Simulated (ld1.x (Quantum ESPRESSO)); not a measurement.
# Zinc: generating and testing a PAW potential, part 2 of 2

Task: generate the file, and judge it by its errors in other configurations, its logarithmic derivatives, its ghosts and its cutoff.

ld1.x (Quantum ESPRESSO) 7.5; PBE, scalar-relativistic. Earlier steps stand in the parts before.

**3. Testing the new file in other configurations**

File Zn.test.in:

```
 &input
   title='Zn', zed=30., rel=1, dft='PBE', iswitch=2,
   config='[Ar] 3d10 4s1 4p1 4f-2'
 /
 &test
   file_pseudo='Zn.UPF', nconf=8,
   configts(1)='3d10 4s1 4p1',
   configts(2)='3d10 4s2 4p0',
   configts(3)='3d10 4s1 4p0',
   configts(4)='3d10 4s0 4p0',
   configts(5)='3d9 4s2 4p1',
   configts(6)='3d10 4s0 4p1',
   configts(7)='3d9 4s2 4p0',
   configts(8)='3d8 4s0 4p0'
 /
```

The run is started by

```bash
$ ld1.x < Zn.test.in > Zn.test.out
```

Zn.test.out, the pseudopotential blocks, each with the warnings that came before it:

```text
     ---------------------- Testing the pseudopotential ----------------------

     Zn
     scalar relativistic calculation

     atomic number is 30.00   valence charge is 12.00
     dft =SLA  PW   PBX  PBC   lsd =0 sic =0 latt =0  beta=0.20 tr2=1.0E-14
     mesh =1201 r(mesh) =  99.36527 xmin = -7.00 dx = 0.01250

     n l     nl             e AE (Ry)        e PS (Ry)    De AE-PS (Ry)
     3 2     3D   1(10.00)       -0.90727       -0.90727        0.00000
     1 0     4S   1( 1.00)       -0.54398       -0.54399        0.00000
     2 1     4P   1( 1.00)       -0.15440       -0.15440        0.00000

     eps = 4.5E-17  iter =  4

     Etot =   -3591.667036 Ry,   -1795.833518 Ha,  -48867.119490 eV
     Etotps =  -243.397517 Ry,    -121.698758 Ha,   -3311.591922 eV

     Ekin =     226.279022 Ry,     113.139511 Ha,    3078.682936 eV
     Encl =    -447.891959 Ry,    -223.945980 Ha,   -6093.880552 eV
     Ehrt =     121.106044 Ry,      60.553022 Ha,    1647.731673 eV
     Ecxc =    -142.890624 Ry,     -71.445312 Ha,   -1944.125979 eV
     (Ecc =     -10.943977 Ry,      -5.471988 Ha,    -148.900391 eV)

     ---------------------- End of pseudopotential test ----------------------

     ---------------------- Testing the pseudopotential ----------------------

     Zn
     scalar relativistic calculation

     atomic number is 30.00   valence charge is 12.00
     dft =SLA  PW   PBX  PBC   lsd =0 sic =0 latt =0  beta=0.20 tr2=1.0E-14
     mesh =1201 r(mesh) =  99.36527 xmin = -7.00 dx = 0.01250

     n l     nl             e AE (Ry)        e PS (Ry)    De AE-PS (Ry)
     3 2     3D   1(10.00)       -0.74529       -0.74570        0.00041
     1 0     4S   1( 2.00)       -0.43941       -0.43939       -0.00001
     2 1     4P   1( 0.00)       -0.08200       -0.08202        0.00002

     eps = 8.4E-15  iter = 12

     Etot =   -3592.040867 Ry,   -1796.020433 Ha,  -48872.205716 eV
     Etotps =  -243.771365 Ry,    -121.885683 Ha,   -3316.678389 eV
     dEtot_ae =      -0.373831 Ry
     dEtot_ps =      -0.373848 Ry,   Delta E=       0.000018 Ry

     Ekin =     226.457154 Ry,     113.228577 Ha,    3081.106543 eV
     Encl =    -450.171116 Ry,    -225.085558 Ha,   -6124.890054 eV
     Ehrt =     122.963693 Ry,      61.481847 Ha,    1673.006278 eV
     Ecxc =    -143.021097 Ry,     -71.510549 Ha,   -1945.901156 eV
     (Ecc =     -10.943977 Ry,      -5.471988 Ha,    -148.900391 eV)

     ---------------------- End of pseudopotential test ----------------------

     ---------------------- Testing the pseudopotential ----------------------

     Zn
     scalar relativistic calculation

     atomic number is 30.00   valence charge is 12.00
     dft =SLA  PW   PBX  PBC   lsd =0 sic =0 latt =0  beta=0.20 tr2=1.0E-14
     mesh =1201 r(mesh) =  99.36527 xmin = -7.00 dx = 0.01250

     n l     nl             e AE (Ry)        e PS (Ry)    De AE-PS (Ry)
     3 2     3D   1(10.00)       -1.45234       -1.45223       -0.00011
     1 0     4S   1( 1.00)       -1.02881       -1.02873       -0.00007
     2 1     4P   1( 0.00)       -0.57164       -0.57157       -0.00007

     eps = 4.2E-15  iter =  9

     Etot =   -3591.314101 Ry,   -1795.657050 Ha,  -48862.317563 eV
     Etotps =  -243.044568 Ry,    -121.522284 Ha,   -3306.789811 eV
     dEtot_ae =       0.352935 Ry
     dEtot_ps =       0.352949 Ry,   Delta E=      -0.000014 Ry

     Ekin =     226.026622 Ry,     113.013311 Ha,    3075.248852 eV
     Encl =    -441.344945 Ry,    -220.672472 Ha,   -6004.803876 eV
     Ehrt =     114.883900 Ry,      57.441950 Ha,    1563.075089 eV
     Ecxc =    -142.610145 Ry,     -71.305073 Ha,   -1940.309875 eV
     (Ecc =     -10.943977 Ry,      -5.471988 Ha,    -148.900391 eV)

     ---------------------- End of pseudopotential test ----------------------

     ---------------------- Testing the pseudopotential ----------------------

     Zn
     scalar relativistic calculation

     atomic number is 30.00   valence charge is 12.00
     dft =SLA  PW   PBX  PBC   lsd =0 sic =0 latt =0  beta=0.20 tr2=1.0E-14
     mesh =1201 r(mesh) =  99.36527 xmin = -7.00 dx = 0.01250

     n l     nl             e AE (Ry)        e PS (Ry)    De AE-PS (Ry)
     3 2     3D   1(10.00)       -2.26787       -2.26751       -0.00036
     1 0     4S   1( 0.00)       -1.69262       -1.69245       -0.00017
     2 1     4P   1( 0.00)       -1.15083       -1.15041       -0.00041

     eps = 8.7E-17  iter =  9

     Etot =   -3589.958585 Ry,   -1794.979293 Ha,  -48843.874834 eV
     Etotps =  -241.689030 Ry,    -120.844515 Ha,   -3288.346769 eV
     dEtot_ae =       1.708451 Ry
     dEtot_ps =       1.708487 Ry,   Delta E=      -0.000037 Ry

     Ekin =     224.923220 Ry,     112.461610 Ha,    3060.236310 eV
     Encl =    -430.718334 Ry,    -215.359167 Ha,   -5860.221477 eV
     Ehrt =     106.272282 Ry,      53.136141 Ha,    1445.908052 eV
     Ecxc =    -142.166197 Ry,     -71.083099 Ha,   -1934.269655 eV
     (Ecc =     -10.943977 Ry,      -5.471988 Ha,    -148.900391 eV)

     ---------------------- End of pseudopotential test ----------------------

     Warning: n=3, l=2 expected 0 nodes, found 1
     ---------------------- Testing the pseudopotential ----------------------

     Zn
     scalar relativistic calculation

     atomic number is 30.00   valence charge is 12.00
     dft =SLA  PW   PBX  PBC   lsd =0 sic =0 latt =0  beta=0.20 tr2=1.0E-14
     mesh =1201 r(mesh) =  99.36527 xmin = -7.00 dx = 0.01250

     n l     nl             e AE (Ry)        e PS (Ry)    De AE-PS (Ry)
     3 2     3D   1( 9.00)       -1.33743       -1.35099        0.01356  !
     1 0     4S   1( 2.00)       -0.63629       -0.63749        0.00120
     2 1     4P   1( 1.00)       -0.19071       -0.19088        0.00017

     eps = 7.3E-15  iter = 15

     Etot =   -3591.140966 Ry,   -1795.570483 Ha,  -48859.961944 eV
     Etotps =  -242.864889 Ry,    -121.432445 Ha,   -3304.345155 eV
     dEtot_ae =       0.526070 Ry
     dEtot_ps =       0.532628 Ry,   Delta E=      -0.006558 Ry

     Ekin =     223.158754 Ry,     111.579377 Ha,    3036.229531 eV
     Encl =    -440.508861 Ry,    -220.254430 Ha,   -5993.428378 eV
     Ehrt =     116.636487 Ry,      58.318244 Ha,    1586.920252 eV
     Ecxc =    -142.151270 Ry,     -71.075635 Ha,   -1934.066559 eV
     (Ecc =     -10.943977 Ry,      -5.471988 Ha,    -148.900391 eV)

     ---------------------- End of pseudopotential test ----------------------

     ---------------------- Testing the pseudopotential ----------------------

     Zn
     scalar relativistic calculation

     atomic number is 30.00   valence charge is 12.00
     dft =SLA  PW   PBX  PBC   lsd =0 sic =0 latt =0  beta=0.20 tr2=1.0E-14
     mesh =1201 r(mesh) =  99.36527 xmin = -7.00 dx = 0.01250

     n l     nl             e AE (Ry)        e PS (Ry)    De AE-PS (Ry)
     3 2     3D   1(10.00)       -1.58374       -1.58288       -0.00086
     1 0     4S   1( 0.00)       -1.11084       -1.11092        0.00008
     2 1     4P   1( 1.00)       -0.63824       -0.63819       -0.00004

     eps = 1.1E-15  iter =  9

     Etot =   -3590.849298 Ry,   -1795.424649 Ha,  -48855.993599 eV
     Etotps =  -242.579676 Ry,    -121.289838 Ha,   -3300.464623 eV
     dEtot_ae =       0.817738 Ry
     dEtot_ps =       0.817841 Ry,   Delta E=      -0.000104 Ry

     Ekin =     225.743961 Ry,     112.871981 Ha,    3071.403063 eV
     Encl =    -439.289420 Ry,    -219.644710 Ha,   -5976.837038 eV
     Ehrt =     113.464951 Ry,      56.732475 Ha,    1543.769298 eV
     Ecxc =    -142.499168 Ry,     -71.249584 Ha,   -1938.799946 eV
     (Ecc =     -10.943977 Ry,      -5.471988 Ha,    -148.900391 eV)

     ---------------------- End of pseudopotential test ----------------------

     ---------------------- Testing the pseudopotential ----------------------

     Zn
     scalar relativistic calculation

     atomic number is 30.00   valence charge is 12.00
     dft =SLA  PW   PBX  PBC   lsd =0 sic =0 latt =0  beta=0.20 tr2=1.0E-14
     mesh =1201 r(mesh) =  99.36527 xmin = -7.00 dx = 0.01250

     n l     nl             e AE (Ry)        e PS (Ry)    De AE-PS (Ry)
     3 2     3D   1( 9.00)       -1.93404       -1.94944        0.01540  !
     1 0     4S   1( 2.00)       -1.16804       -1.17017        0.00212
     2 1     4P   1( 0.00)       -0.65977       -0.66063        0.00087

     eps = 5.7E-15  iter = 13

     Etot =   -3590.725187 Ry,   -1795.362593 Ha,  -48854.304978 eV
     Etotps =  -242.448576 Ry,    -121.224288 Ha,   -3298.680927 eV
     dEtot_ae =       0.941849 Ry
     dEtot_ps =       0.948941 Ry,   Delta E=      -0.007091 Ry

     Ekin =     222.729585 Ry,     111.364792 Ha,    3030.390380 eV
     Encl =    -433.234109 Ry,    -216.617054 Ha,   -5894.450333 eV
     Ehrt =     109.846883 Ry,      54.923441 Ha,    1494.542974 eV
     Ecxc =    -141.790935 Ry,     -70.895467 Ha,   -1929.163948 eV
     (Ecc =     -10.943977 Ry,      -5.471988 Ha,    -148.900391 eV)

     ---------------------- End of pseudopotential test ----------------------

     ---------------------- Testing the pseudopotential ----------------------

     Zn
     scalar relativistic calculation

     atomic number is 30.00   valence charge is 12.00
     dft =SLA  PW   PBX  PBC   lsd =0 sic =0 latt =0  beta=0.20 tr2=1.0E-14
     mesh =1201 r(mesh) =  99.36527 xmin = -7.00 dx = 0.01250

     n l     nl             e AE (Ry)        e PS (Ry)    De AE-PS (Ry)
     3 2     3D   1( 8.00)       -5.39104       -5.50566        0.11461  !
     1 0     4S   1( 0.00)       -3.64200       -3.67730        0.03530  !
     2 1     4P   1( 0.00)       -2.88474       -2.91268        0.02794  !

     eps = 1.3E-16  iter = 11

     Etot =   -3582.436132 Ry,   -1791.218066 Ha,  -48741.526649 eV
     Etotps =  -234.080239 Ry,    -117.040119 Ha,   -3184.823895 eV
     dEtot_ae =       9.230903 Ry
     dEtot_ps =       9.317278 Ry,   Delta E=      -0.086375 Ry

     Ekin =     208.262429 Ry,     104.131214 Ha,    2833.554697 eV
     Encl =    -380.315202 Ry,    -190.157601 Ha,   -5174.451927 eV
     Ehrt =      76.710866 Ry,      38.355433 Ha,    1043.704501 eV
     Ecxc =    -138.738332 Ry,     -69.369166 Ha,   -1887.631165 eV
     (Ecc =     -10.943977 Ry,      -5.471988 Ha,    -148.900391 eV)

     ---------------------- End of pseudopotential test ----------------------
```

Energies count from the reference configuration 3d10 4s1 4p1; the error is all-electron less pseudo. A star marks tests that logged a warning.

| valence configuration | charge | ΔE all-electron (eV) | error AE − PS (meV) |
| --- | --- | --- | --- |
| 3d10 4s2 4p0 | 0 | -5.086 | +0.2 |
| 3d10 4s1 4p0 | +1 | 4.802 | -0.2 |
| 3d10 4s0 4p0 | +2 | 23.245 | -0.5 |
| 3d9 4s2 4p1 * | 0 | 7.158 | -89 |
| 3d10 4s0 4p1 | +1 | 11.126 | -1.4 |
| 3d9 4s2 4p0 | +1 | 12.815 | -96 |
| 3d8 4s0 4p0 | +4 | 125.593 | -1175 |

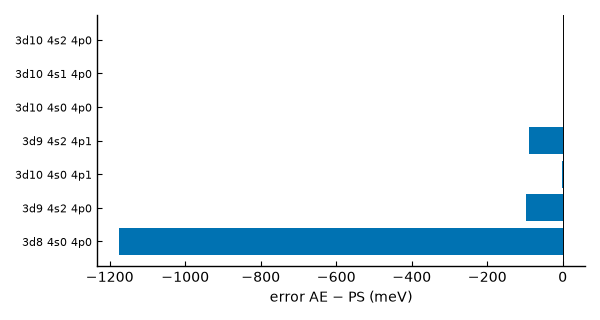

Error of the potential in each test configuration.

**4. Logarithmic derivatives**

Taken from the files of the generation run. The phase is arctan(r·u′/u) with u = r·R, unwrapped, with energies in Ry. A pole is an energy at which the radial function vanishes at the test radius. The pseudo phase is shifted by a multiple of π to meet the all-electron one at the reference energy. Levels narrower than the energy grid can be missing from the poles. Left out: f, where the overlap operator is not positive , so their phases aren't trusted. The last column is the largest difference on the grid between −1 and +1 Ry.

```tsv
channel	radius (bohr)	reference (Ry)	poles AE	poles PS	window around the reference with phases within 0.05 rad (Ry)	largest difference near zero (rad)
s	3.30	-0.54	-0.07, 4.22	-0.07, 4.07	below 4.8	0.000
p	3.30	-0.15	0.72	0.71, 4.99	the whole range	0.000
d	3.30	-0.91	-0.89, 2.14	-0.89, 2.15	below 3.9	0.000
```

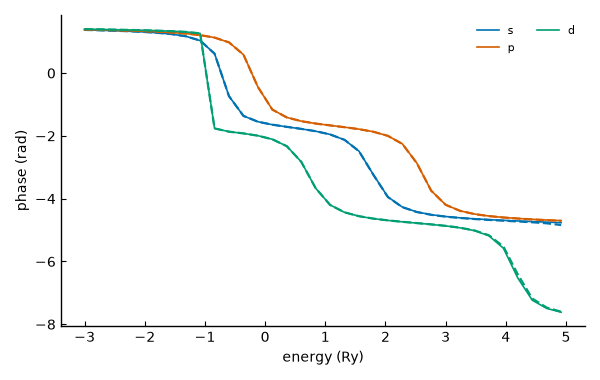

Phases by channel: all-electron solid, pseudo dashed.

**5. Plane-wave convergence, by spherical Bessel functions**

A separate test, outside the generator: the pseudo-atom's Hamiltonian at the reference potential is diagonalised in spherical Bessel functions j_l(qr) that vanish at 20 bohr, with q² up to the cutoff.

No cutoffs are read. The overlap operator is not positive in f (lowest eigenvalue -3.326), so the test is not defined there. The ghost test is not conclusive.

**6. What came out**

What follows sums up all 2 parts.

| quantity | value |
| --- | --- |
| cutoffs | not determined |
| bound ghosts | not determined |
| largest test error (AE − PS) | -1175 meV, for 3d8 4s0 4p0 |
| largest phase difference near zero energy, channels read | 0.000 rad |
| lowest eigenvalue of the overlap (Bessel basis) | -3.326 (f) |

The overlap operator is not positive definite in f, so a plane-wave run would break down once the basis is large enough. The worst unpolarised test, 3d8 4s0 4p0, is off by 1175 meV on 125.6 eV; by total energies transferability rates as poor. That test lies far up in energy; among those under 40 eV, nearer to bonding, the largest error is 96 meV. No cutoffs are read. Ghosts could not be judged. Near zero energy the phases of the channels with partial waves that could be evaluated agree within 0.001 rad.

The calculation behind this needed 2.2 s (wall time) on one thread of Arm Neoverse V1. The machine was shared with other jobs, which can slow a run.
